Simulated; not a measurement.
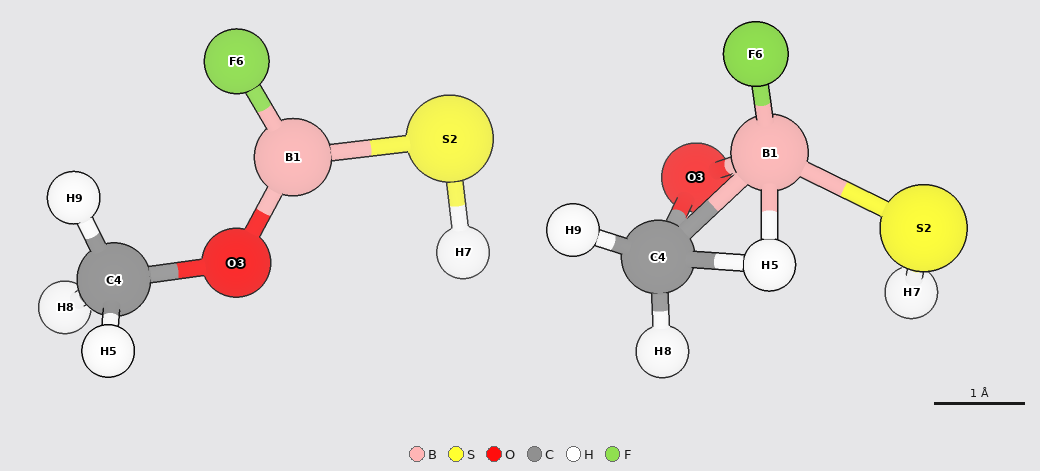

Two geometries of CH4BFOS (started from a transition state, displaced along its imaginary mode), drawn at one scale. One is the start of a relaxation, the other its converged end. A ball-and-stick model, seen at a tilt.

These are results of RKS PBE0-D4/def2-TZVP, not measurements. Settings: force threshold 0.005 eV/Å; at most 200 steps.

> Which of the two is the end point?

The left one is the relaxed one. The energy falls by 2.699 eV in 36 accepted moves (41 points after the start). Largest force component: 1.7 eV/Å at the start, 0.0045 eV/Å at the end. The line search rejected the trial steps at points 22, 24, 25, 28, 32 of the run, counted from 0. The forces were under the threshold at step 21 (counted from 0), but the run went on from there. H5 moves most after the best rigid fit: 1.86 Å. By element the largest moves are H 1.86 Å, O 1.46 Å, S 1.32 Å, B 0.49 Å, C 0.42 Å, F 0.35 Å. Some distances before and after: S2–H5 1.812 → 4.682 Å, B1–H5 1.382 → 3.121 Å, B1–C4 1.701 → 2.422 Å, C4–H5 1.414 → 1.091 Å. Bonds break: B1–H5 (1.38 → 3.12 Å). Among the angles between lasting bonds that change: B1–O3–C4 74.3° → 122.5°, O3–C4–H8 114.1° → 108.6°, H8–C4–H9 114.2° → 109.4°. Among other motions, torsion angles change about O3–C4 by about 105°, B1–O3 by about 95°. The run took of the order of 6 core-minutes on a shared host.
